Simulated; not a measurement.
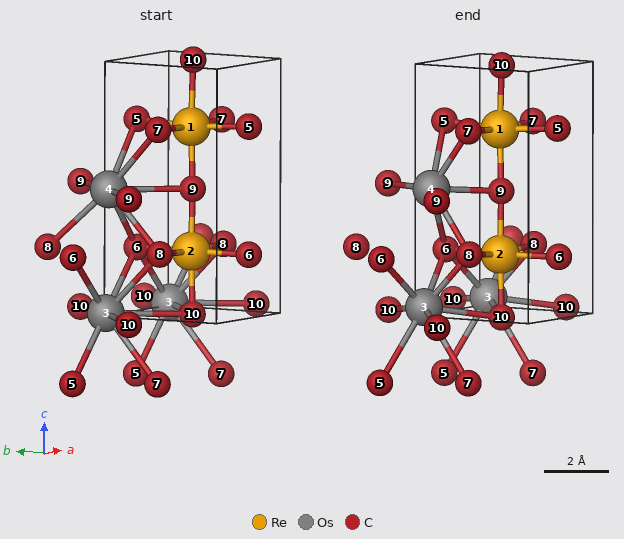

The structure of crystalline ReOsC3 (a generated structure, set up in P1) (coarse preliminary run) before (left) and after (right) a relaxation, at one scale.

A ball-and-stick model of the cell of the calculation, seen from a free direction.

The calculation used an electronic-structure code, DFT PBE, scalar-relativistic, plane waves, PAW.

The input:
```yaml
crystal:
  lattice:
    - [-4.060349149, -0.0099055673, 0.0566553168]
    - [0.0566553168, -0.0332193686, -3.9740260802]
    - [-0.0198111346, -8.0116343765, -0.0664387371]
  atoms:
    - { symbol: Re, position: [0.5077560594, 0.5171385788, 0.7380440465], spin: 0.15 }
    - { symbol: Re, position: [0.498758405, 0.509183819, 0.2485407736], spin: 0.15 }
    - { symbol: Os, position: [0.9930409215, 0.9839973434, 1.0123618365], spin: 1.91 }
    - { symbol: Os, position: [0.0180678747, 0.9734309561, 0.4977916112], spin: 1.91 }
    - { symbol: C, position: [0.5217740394, 0.0116636914, 0.7524401571] }
    - { symbol: C, position: [0.5147129693, 0.0054310167, 0.2495167739] }
    - { symbol: C, position: [0.9677033121, 0.506446814, 0.7473662099] }
    - { symbol: C, position: [0.9898955922, 0.5020693049, 0.25728386] }
    - { symbol: C, position: [0.5030031819, 0.5011011376, 0.4942160849] }
    - { symbol: C, position: [0.4852876445, 0.4895373382, 0.0024386464] }
basis:
  ecutwfc: 420
kpoints:
  mp_grid: { grid: [6, 6, 4] }
hamiltonian:
  xc: pbe
scf:
  occupations: { method: gaussian, width: 0.2 }
  lower_state_search: "off"
output:
  forces: true
  stress: true
  eigenvalues: true
  populations: true
magnetization:
  spin_polarized: true
relax:
  adjacent_minimum: "off"
  f_tol: 0.025
  max_steps: 60
  cell: { stress_tol: 0.25 }
```

Command:
```bash
dft run input.yaml --threads 1 --pin off --max-ram 2048MiB --backend cpu --events-out ev --progress --plain --runs-dir out
```

Describe what moved and what it gained.

The run was cut off at its time limit before the relaxation converged, so the last structure is only a point on the way. The atom that moves furthest relative to the cell is Os4 (0.39 Å roughly along −b). Largest moves by element: Os 0.39 Å, C 0.15 Å, Re 0.14 Å. The drawn cell changes as follows: a 4.061 → 3.969 Å (−2.3 %), b 3.975 → 3.972 Å (−0.1 %), c 8.012 → 7.930 Å (−1.0 %), α 89.0° → 88.7°, γ 91.6° → 93.9°; the volume changes by −3.5 %. Some distances before and after: Re2–Os3 3.287 → 2.878 Å, Os4–C9 2.759 → 2.364 Å, Os4–C7 2.709 → 2.323 Å, Os3–C8 2.719 → 2.348 Å. Bond angles that change, for instance: C7–Os4–C8 92.9° → 107.9°, Re2–C6–Os3 94.8° → 104.8°, Os3–C8–Os4 91.5° → 101.4°. The space group stays P1 (No. 1). The energy falls by 327 meV per atom in 2 geometry steps. The largest force component goes from 3 to 3.9 eV/Å. Pressure: −5.35 GPa at the start and −3.38 GPa at the end. The program noted that the starting moments weren't kept. The run took 5.2 min on 1 thread of Intel(R) Xeon(R) 6975P-C (Granite Rapids) (shared host), peak memory 0.98 GiB.
